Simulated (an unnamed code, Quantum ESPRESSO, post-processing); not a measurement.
# Pt(111), 4 layers, one monolayer of Li on fcc sites: capacitance across a vacuum gap, part 4 of 6

How does the Fermi level of Pt(111), 4 layers, one monolayer of Li on fcc sites move as charge is added against a counter-electrode?

Quantum ESPRESSO 7.5; plane-wave DFT, PBE, GBRV ultrasoft pseudopotentials; geometry by the unnamed code with PAW datasets.

So far. Step 7 (Ground state): The run needed 22 iterations to bring the estimated error under 1e-08 Ry. Step 7 (Ground state): The electrode's potential over the Fermi level goes from 2.275 to 3.496 eV, the far face's from 5.699 to 5.705 eV.

## 8. Self-consistent run: charge 0.01 e

q3.in

```
&control
  prefix = 'q3'
  outdir = './out'
  pseudo_dir = './pseudo'
  calculation = 'scf'
  tprnfor = .true.
/
&system
  ibrav = 0
  nat = 5
  ntyp = 2
  ecutwfc = 40
  ecutrho = 200
  occupations = 'smearing'
  smearing = 'mv'
  degauss = 0.02
  assume_isolated = 'esm'
  esm_bc = 'bc3'
  tot_charge = 0.01
/
&electrons
  conv_thr = 1e-08
  mixing_beta = 0.4
  electron_maxstep = 120
  mixing_mode = 'local-TF'
  startingpot = 'file'
/
ATOMIC_SPECIES
  Pt  195.0840  pt_pbe_v1.4.uspp.F.UPF
  Li  6.9400  li_pbe_v1.4.uspp.F.UPF
CELL_PARAMETERS angstrom
  2.77185858225975 0.00000000002887 0.00000000000000
  1.38592929110487 2.40049994794929 0.00000000000000
  0.00000000000000 0.00000000000000 24.78963916570000
ATOMIC_POSITIONS crystal
  Pt  -0.000000000000 -0.000000000000 -0.142660902387
  Pt  0.333333333333 0.333333333333 -0.051364169887
  Pt  0.666666666667 0.666666666667 0.042736471818
  Pt  -0.000000000000 -0.000000000000 0.140039604566
  Li  0.333333333333 0.333333333333 0.219321961763
K_POINTS automatic
  12 12 1 0 0 0
```

Launch:

```console
$ cp -r out/q2.save out/q3.save
$ OMP_NUM_THREADS=1 mpirun -n 4 pw.x -nk 4 -in q3.in > q3.out
```

The program printed:

```text
[banner, memory and clock lines left out]
Program PWSCF v.7.5 starts
[...]
Message from routine setup:
[...]
number of electrons       =        66.99
     number of Kohn-Sham states=           40
     kinetic-energy cutoff     =      40.0000  Ry
     charge density cutoff     =     200.0000  Ry
[...]
number of k points=    19  Marzari-Vanderbilt smearing, width (Ry)=  0.0200
[...]
Dense  grid:    53161 G-vectors     FFT dimensions: (  24,  24, 216)
[...]
The initial density is read from file :
[...]
negative rho (up, down):  6.905E-01 0.000E+00
     Starting wfcs are   53 randomized atomic wfcs
[...]
negative rho (up, down):  6.919E-01 0.000E+00
[...]
estimated scf accuracy    <       1.99637174 Ry
[...]
negative rho (up, down):  6.924E-01 0.000E+00
[...]
estimated scf accuracy    <       0.17751763 Ry
[...]
negative rho (up, down):  6.918E-01 0.000E+00
[...]
estimated scf accuracy    <       0.04258221 Ry
[...]
negative rho (up, down):  6.908E-01 0.000E+00
[...]
estimated scf accuracy    <       0.01105971 Ry
[...]
negative rho (up, down):  6.898E-01 0.000E+00
[...]
estimated scf accuracy    <       0.00329322 Ry
[...]
negative rho (up, down):  6.901E-01 0.000E+00
[...]
estimated scf accuracy    <       0.00560546 Ry
[...]
negative rho (up, down):  6.910E-01 0.000E+00
[...]
estimated scf accuracy    <       0.00128706 Ry
[...]
negative rho (up, down):  6.904E-01 0.000E+00
[...]
estimated scf accuracy    <       0.00010196 Ry
[...]
negative rho (up, down):  6.904E-01 0.000E+00
[...]
estimated scf accuracy    <       0.00008584 Ry
[...]
negative rho (up, down):  6.901E-01 0.000E+00
[...]
estimated scf accuracy    <       0.00005580 Ry
[...]
negative rho (up, down):  6.898E-01 0.000E+00
[...]
estimated scf accuracy    <       0.00077112 Ry
[...]
negative rho (up, down):  6.904E-01 0.000E+00
[...]
estimated scf accuracy    <       0.00018558 Ry
[...]
negative rho (up, down):  6.907E-01 0.000E+00
[...]
estimated scf accuracy    <       0.00001656 Ry
[...]
negative rho (up, down):  6.906E-01 0.000E+00
[...]
estimated scf accuracy    <       0.00002019 Ry
[...]
negative rho (up, down):  6.907E-01 0.000E+00
[...]
estimated scf accuracy    <       0.00004513 Ry
[...]
negative rho (up, down):  6.906E-01 0.000E+00
[...]
estimated scf accuracy    <       0.00000405 Ry
[...]
negative rho (up, down):  6.906E-01 0.000E+00
[...]
estimated scf accuracy    <       0.00000175 Ry
[...]
negative rho (up, down):  6.906E-01 0.000E+00
[...]
estimated scf accuracy    <       0.00000014 Ry
[...]
negative rho (up, down):  6.906E-01 0.000E+00
[...]
estimated scf accuracy    <       0.00000008 Ry
[...]
negative rho (up, down):  6.906E-01 0.000E+00
[...]
estimated scf accuracy    <       0.00000012 Ry
[...]
negative rho (up, down):  6.906E-01 0.000E+00
[...]
estimated scf accuracy    <       0.00000002 Ry
[...]
negative rho (up, down):  6.906E-01 0.000E+00
[...]
estimated scf accuracy    <       0.00000001 Ry
[...]
negative rho (up, down):  6.906E-01 0.000E+00
[...]
the Fermi energy is    -4.7612 ev
!    total energy              =    -857.23098957 Ry
     estimated scf accuracy    <          1.8E-09 Ry
     smearing contrib. (-TS)   =      -0.00012667 Ry
     internal energy E=F+TS    =    -857.23086289 Ry
[...]
one-electron contribution =  -95134.00678912 Ry
     hartree contribution      =   47559.89947817 Ry
     xc contribution           =    -230.95657720 Ry
     ewald contribution        =   46947.83302525 Ry
     convergence has been achieved in  23 iterations
     negative rho (up, down):  6.906E-01 0.000E+00
[...]
Total force =     0.026787     Total SCF correction =     0.000427
[...]
```

This step gave:

```
Fermi energy                                                   : -4.761 eV
vacuum line at the lower end of the cell, over the Fermi level : 5.702 eV
slope of the potential above                                   : 0.2719 eV/Å
vacuum line at the upper end of the cell, over the Fermi level : 4.761 eV
```

The electrode's potential over the Fermi level goes from 3.496 to 4.761 eV, the far face's from 5.705 to 5.702 eV.

## 9. SCF with pw.x: charge 0.02 e

q4.in is the input of step 8 with these lines changed:

```diff
@@ -1,3 +1,3 @@
 &control
-  prefix = 'q3'
+  prefix = 'q4'
   outdir = './out'
@@ -18,3 +18,3 @@
   esm_bc = 'bc3'
-  tot_charge = 0.01
+  tot_charge = 0.02
 /
```

Launch:

```console
$ cp -r out/q3.save out/q4.save
$ OMP_NUM_THREADS=1 mpirun -n 4 pw.x -nk 4 -in q4.in > q4.out
```

The program printed:

```text
[banner, memory and clock lines left out]
Program PWSCF v.7.5 starts
[...]
Message from routine setup:
[...]
number of electrons       =        66.98
     number of Kohn-Sham states=           40
     kinetic-energy cutoff     =      40.0000  Ry
     charge density cutoff     =     200.0000  Ry
[...]
number of k points=    19  Marzari-Vanderbilt smearing, width (Ry)=  0.0200
[...]
Dense  grid:    53161 G-vectors     FFT dimensions: (  24,  24, 216)
[...]
The initial density is read from file :
[...]
negative rho (up, down):  6.905E-01 0.000E+00
     Starting wfcs are   53 randomized atomic wfcs
[...]
negative rho (up, down):  6.918E-01 0.000E+00
[...]
estimated scf accuracy    <       1.97567224 Ry
[...]
negative rho (up, down):  6.923E-01 0.000E+00
[...]
estimated scf accuracy    <       0.16259722 Ry
[...]
negative rho (up, down):  6.918E-01 0.000E+00
[...]
estimated scf accuracy    <       0.05359674 Ry
[...]
negative rho (up, down):  6.909E-01 0.000E+00
[...]
estimated scf accuracy    <       0.01627673 Ry
[...]
negative rho (up, down):  6.899E-01 0.000E+00
[...]
estimated scf accuracy    <       0.00276042 Ry
[...]
negative rho (up, down):  6.903E-01 0.000E+00
[...]
estimated scf accuracy    <       0.00698077 Ry
[...]
negative rho (up, down):  6.906E-01 0.000E+00
[...]
estimated scf accuracy    <       0.00166001 Ry
[...]
negative rho (up, down):  6.901E-01 0.000E+00
[...]
estimated scf accuracy    <       0.00064938 Ry
[...]
negative rho (up, down):  6.897E-01 0.000E+00
[...]
estimated scf accuracy    <       0.00053699 Ry
[...]
negative rho (up, down):  6.903E-01 0.000E+00
[...]
estimated scf accuracy    <       0.00011992 Ry
[...]
negative rho (up, down):  6.904E-01 0.000E+00
[...]
estimated scf accuracy    <       0.00076531 Ry
[...]
negative rho (up, down):  6.902E-01 0.000E+00
[...]
estimated scf accuracy    <       0.00038575 Ry
[...]
negative rho (up, down):  6.903E-01 0.000E+00
[...]
estimated scf accuracy    <       0.00033175 Ry
[...]
negative rho (up, down):  6.906E-01 0.000E+00
[...]
estimated scf accuracy    <       0.00002095 Ry
[...]
negative rho (up, down):  6.907E-01 0.000E+00
[...]
estimated scf accuracy    <       0.00000848 Ry
[...]
negative rho (up, down):  6.906E-01 0.000E+00
[...]
estimated scf accuracy    <       0.00000050 Ry
[...]
negative rho (up, down):  6.906E-01 0.000E+00
[...]
estimated scf accuracy    <       0.00000776 Ry
[...]
negative rho (up, down):  6.906E-01 0.000E+00
[...]
estimated scf accuracy    <       0.00000682 Ry
[...]
negative rho (up, down):  6.906E-01 0.000E+00
[...]
estimated scf accuracy    <       0.00000095 Ry
[...]
negative rho (up, down):  6.906E-01 0.000E+00
[...]
estimated scf accuracy    <       0.00000012 Ry
[...]
negative rho (up, down):  6.906E-01 0.000E+00
[...]
estimated scf accuracy    <       0.00000002 Ry
[...]
negative rho (up, down):  6.906E-01 0.000E+00
[...]
estimated scf accuracy    <       0.00000005 Ry
[...]
negative rho (up, down):  6.906E-01 0.000E+00
[...]
estimated scf accuracy    <       0.00000006 Ry
[...]
negative rho (up, down):  6.906E-01 0.000E+00
[...]
estimated scf accuracy    <       0.00000008 Ry
[...]
negative rho (up, down):  6.906E-01 0.000E+00
[...]
estimated scf accuracy    <       0.00000008 Ry
[...]
negative rho (up, down):  6.906E-01 0.000E+00
[...]
estimated scf accuracy    <       0.00000009 Ry
[...]
negative rho (up, down):  6.906E-01 0.000E+00
[...]
estimated scf accuracy    <       0.00000004 Ry
[...]
negative rho (up, down):  6.906E-01 0.000E+00
[...]
estimated scf accuracy    <       0.00000001 Ry
[...]
negative rho (up, down):  6.906E-01 0.000E+00
[...]
the Fermi energy is    -6.0599 ev
!    total energy              =    -857.22696892 Ry
     estimated scf accuracy    <          8.5E-09 Ry
     smearing contrib. (-TS)   =      -0.00011169 Ry
     internal energy E=F+TS    =    -857.22685722 Ry
[...]
one-electron contribution =  -95127.61522718 Ry
     hartree contribution      =   47553.50943823 Ry
     xc contribution           =    -230.95409352 Ry
     ewald contribution        =   46947.83302525 Ry
     convergence has been achieved in  29 iterations
     negative rho (up, down):  6.906E-01 0.000E+00
[...]
Total force =     0.026913     Total SCF correction =     0.001076
[...]
```

Numbers from this step:

- Fermi energy: -6.060 eV
- vacuum line at the lower end of the cell, over the Fermi level: 5.707 eV
- slope of the potential above: 0.5436 eV/Å
- vacuum line at the upper end of the cell, over the Fermi level: 6.059 eV

The electrode's potential over the Fermi level goes from 4.761 to 6.059 eV, the far face's from 5.702 to 5.707 eV.

## 10. SCF with pw.x: charge 0.0399 e

q5.in is the input of step 9 with these lines changed:

```diff
@@ -1,3 +1,3 @@
 &control
-  prefix = 'q4'
+  prefix = 'q5'
   outdir = './out'
@@ -18,3 +18,3 @@
   esm_bc = 'bc3'
-  tot_charge = 0.02
+  tot_charge = 0.0399
 /
```

Launch:

```console
$ cp -r out/q4.save out/q5.save
$ OMP_NUM_THREADS=1 mpirun -n 4 pw.x -nk 4 -in q5.in > q5.out
```

The program printed:

```text
[banner, memory and clock lines left out]
Program PWSCF v.7.5 starts
[...]
Message from routine setup:
[...]
number of electrons       =        66.96
     number of Kohn-Sham states=           40
     kinetic-energy cutoff     =      40.0000  Ry
     charge density cutoff     =     200.0000  Ry
[...]
number of k points=    19  Marzari-Vanderbilt smearing, width (Ry)=  0.0200
[...]
Dense  grid:    53161 G-vectors     FFT dimensions: (  24,  24, 216)
[...]
The initial density is read from file :
[...]
negative rho (up, down):  6.904E-01 0.000E+00
     Starting wfcs are   53 randomized atomic wfcs
[...]
negative rho (up, down):  6.926E-01 0.000E+00
[...]
estimated scf accuracy    <       7.67046551 Ry
[...]
negative rho (up, down):  6.937E-01 0.000E+00
[...]
estimated scf accuracy    <       0.39678208 Ry
[...]
negative rho (up, down):  6.941E-01 0.000E+00
[...]
estimated scf accuracy    <       0.23197245 Ry
[...]
negative rho (up, down):  6.914E-01 0.000E+00
[...]
estimated scf accuracy    <       0.09851337 Ry
[...]
negative rho (up, down):  6.900E-01 0.000E+00
[...]
estimated scf accuracy    <       0.01440019 Ry
[...]
negative rho (up, down):  6.893E-01 0.000E+00
[...]
estimated scf accuracy    <       0.01095797 Ry
[...]
negative rho (up, down):  6.893E-01 0.000E+00
[...]
estimated scf accuracy    <       0.01346485 Ry
[...]
negative rho (up, down):  6.898E-01 0.000E+00
[...]
estimated scf accuracy    <       0.01283647 Ry
[...]
negative rho (up, down):  6.913E-01 0.000E+00
[...]
estimated scf accuracy    <       0.00924108 Ry
[...]
negative rho (up, down):  6.911E-01 0.000E+00
[...]
estimated scf accuracy    <       0.00491839 Ry
[...]
negative rho (up, down):  6.902E-01 0.000E+00
[...]
estimated scf accuracy    <       0.00380553 Ry
[...]
negative rho (up, down):  6.898E-01 0.000E+00
[...]
estimated scf accuracy    <       0.00179421 Ry
[...]
negative rho (up, down):  6.895E-01 0.000E+00
[...]
estimated scf accuracy    <       0.00029199 Ry
[...]
negative rho (up, down):  6.897E-01 0.000E+00
[...]
estimated scf accuracy    <       0.00019808 Ry
[...]
negative rho (up, down):  6.902E-01 0.000E+00
[...]
estimated scf accuracy    <       0.00085590 Ry
[...]
negative rho (up, down):  6.900E-01 0.000E+00
[...]
estimated scf accuracy    <       0.00147294 Ry
[...]
negative rho (up, down):  6.904E-01 0.000E+00
[...]
estimated scf accuracy    <       0.00004776 Ry
[...]
negative rho (up, down):  6.904E-01 0.000E+00
[...]
estimated scf accuracy    <       0.00114434 Ry
[...]
negative rho (up, down):  6.905E-01 0.000E+00
[...]
estimated scf accuracy    <       0.00035004 Ry
[...]
negative rho (up, down):  6.906E-01 0.000E+00
[...]
estimated scf accuracy    <       0.00001110 Ry
[...]
negative rho (up, down):  6.906E-01 0.000E+00
[...]
estimated scf accuracy    <       0.00003030 Ry
[...]
negative rho (up, down):  6.906E-01 0.000E+00
[...]
estimated scf accuracy    <       0.00003400 Ry
[...]
negative rho (up, down):  6.907E-01 0.000E+00
[...]
estimated scf accuracy    <       0.00000078 Ry
[...]
negative rho (up, down):  6.907E-01 0.000E+00
[...]
estimated scf accuracy    <       0.00000064 Ry
[...]
negative rho (up, down):  6.907E-01 0.000E+00
[...]
estimated scf accuracy    <       0.00000011 Ry
[...]
negative rho (up, down):  6.907E-01 0.000E+00
[...]
estimated scf accuracy    <       0.00000008 Ry
[...]
negative rho (up, down):  6.906E-01 0.000E+00
[...]
estimated scf accuracy    <       0.00000009 Ry
[...]
negative rho (up, down):  6.907E-01 0.000E+00
[...]
estimated scf accuracy    <       0.00000006 Ry
[...]
negative rho (up, down):  6.907E-01 0.000E+00
[...]
estimated scf accuracy    <       0.00000006 Ry
[...]
negative rho (up, down):  6.907E-01 0.000E+00
[...]
estimated scf accuracy    <       0.00000005 Ry
[...]
negative rho (up, down):  6.907E-01 0.000E+00
[...]
estimated scf accuracy    <       0.00000003 Ry
[...]
negative rho (up, down):  6.907E-01 0.000E+00
[...]
estimated scf accuracy    <       0.00000002 Ry
[...]
negative rho (up, down):  6.907E-01 0.000E+00
[...]
the Fermi energy is    -8.7209 ev
!    total energy              =    -857.21614344 Ry
     estimated scf accuracy    <          8.3E-09 Ry
     smearing contrib. (-TS)   =      -0.00007138 Ry
     internal energy E=F+TS    =    -857.21607205 Ry
[...]
one-electron contribution =  -95114.48285025 Ry
     hartree contribution      =   47540.38275923 Ry
     xc contribution           =    -230.94900628 Ry
     ewald contribution        =   46947.83302525 Ry
     convergence has been achieved in  33 iterations
     negative rho (up, down):  6.907E-01 0.000E+00
[...]
Total force =     0.027129     Total SCF correction =     0.000725
[...]
```

Numbers from this step:

- Fermi energy: -8.721 eV
- vacuum line at the lower end of the cell, over the Fermi level: 5.704 eV
- slope of the potential above: 1.084 eV/Å
- vacuum line at the upper end of the cell, over the Fermi level: 8.719 eV

The electrode's potential over the Fermi level goes from 6.059 to 8.719 eV, the far face's from 5.707 to 5.704 eV.

Gauss's law asks for a slope of 180.95 q/A = 1.085 eV/Å in the gap; the run gives 1.084.

Each curve counts from the Fermi level of its own run.

The potential energy (potential at -0.02 e) oscillates, so the rows of the table below give means over windows of 2.41 Å about each position, cut where the curve ends. Its maxima inside the range that stand out by 2 % of the span (Å: eV): -2.4: -0.222, -0.1: 0.196, 2.3: 0.754, 4.7: 0.306, 8.0: 3.14. Its minima: -3.6: -25.1, -1.3: -25.4, 1.0: -25.2, 3.4: -25.2, 5.5: -3.57.

The runs together. Table of potential energy by z; means over each step:

| z (Å) | potential at -0.02 e (eV) | potential at -0.01 e (eV) | potential at 0 e (eV) | potential at 0.01 e (eV) | potential at 0.02 e (eV) | potential at 0.0399 e (eV) |
| --- | --- | --- | --- | --- | --- | --- |
| -11.19 | 5.70 | 5.70 | 5.71 | 5.70 | 5.71 | 5.70 |
| -8.78 | 5.70 | 5.70 | 5.70 | 5.70 | 5.71 | 5.70 |
| -6.37 | 5.59 | 5.58 | 5.59 | 5.59 | 5.59 | 5.59 |
| -3.96 | -10.00 | -10.00 | -10.00 | -10.00 | -10.00 | -10.0 |
| -1.54 | -11.7 | -11.7 | -11.7 | -11.7 | -11.7 | -11.7 |
| 0.87 | -11.4 | -11.4 | -11.4 | -11.4 | -11.4 | -11.4 |
| 3.28 | -11.2 | -11.2 | -11.2 | -11.2 | -11.2 | -11.2 |
| 5.69 | -0.981 | -1.00 | -1.02 | -1.05 | -1.07 | -1.13 |
| 8.10 | 2.94 | 3.04 | 3.18 | 3.34 | 3.51 | 3.91 |
| 10.51 | 2.13 | 2.78 | 3.49 | 4.25 | 5.03 | 6.67 |

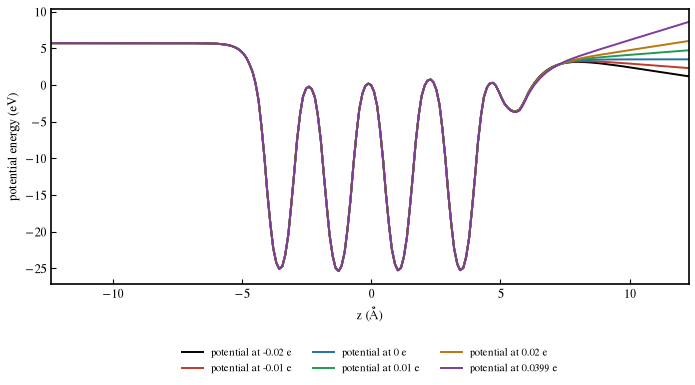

Potential energy, plotted against z.

## 11. Potential against charge, and the capacitance

This step gave:

| Property | Result |
| --- | --- |
| mean capacitance (straight-line fit) | 1.893 μF/cm² |
| effective gap ε₀/C | 4.678 Å |

The electrode's potential less the Fermi level by charge of the slab:

| charge of the slab (1e13 e/cm²) | electrode's potential less the Fermi level (eV) |
| --- | --- |
| -3.01 | 1.12 |
| -1.50 | 2.27 |
| 0.00 | 3.50 |
| 1.50 | 4.76 |
| 3.01 | 6.06 |
| 6.00 | 8.72 |

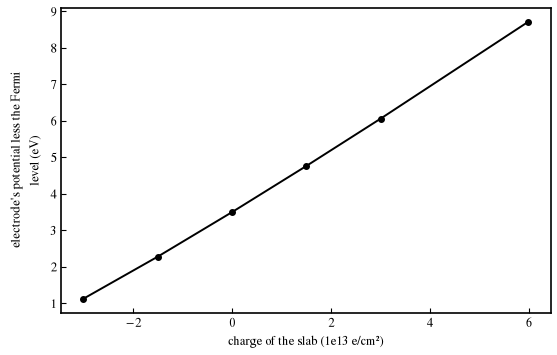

Electrode's potential less the Fermi level, plotted against charge of the slab.

Table of differential capacitance by charge of the slab:

| charge of the slab (1e13 e/cm²) | differential capacitance (μF/cm²) |
| --- | --- |
| -2.25 | 2.09 |
| -0.75 | 1.97 |
| 0.75 | 1.90 |
| 2.25 | 1.85 |
| 4.50 | 1.80 |

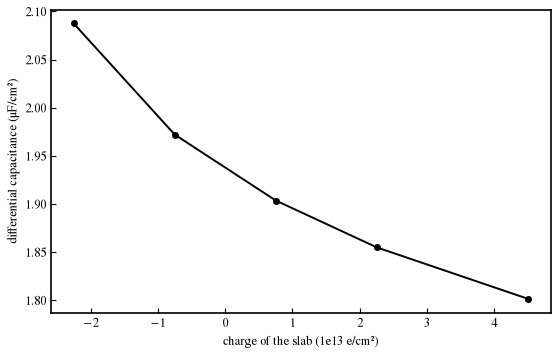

Differential capacitance, plotted against charge of the slab.

(Part 4 of 6 ends here.)

[Logs are printed without paths, hosts, clocks, repeated set-up lines and the standing remarks that a program may print on its own settings, such as how far it seeks lower states.]

[Hosts, paths, dates, database ids (printed as entryN), source tags and the programs' standing remarks are cut or masked in the printed files.]

[Maps of the electrostatic potential energy from the unnamed code leave out the sawtooth potential of an applied field or a dipole correction, so their vacuum need not be flat; planar profiles and work functions include it.]
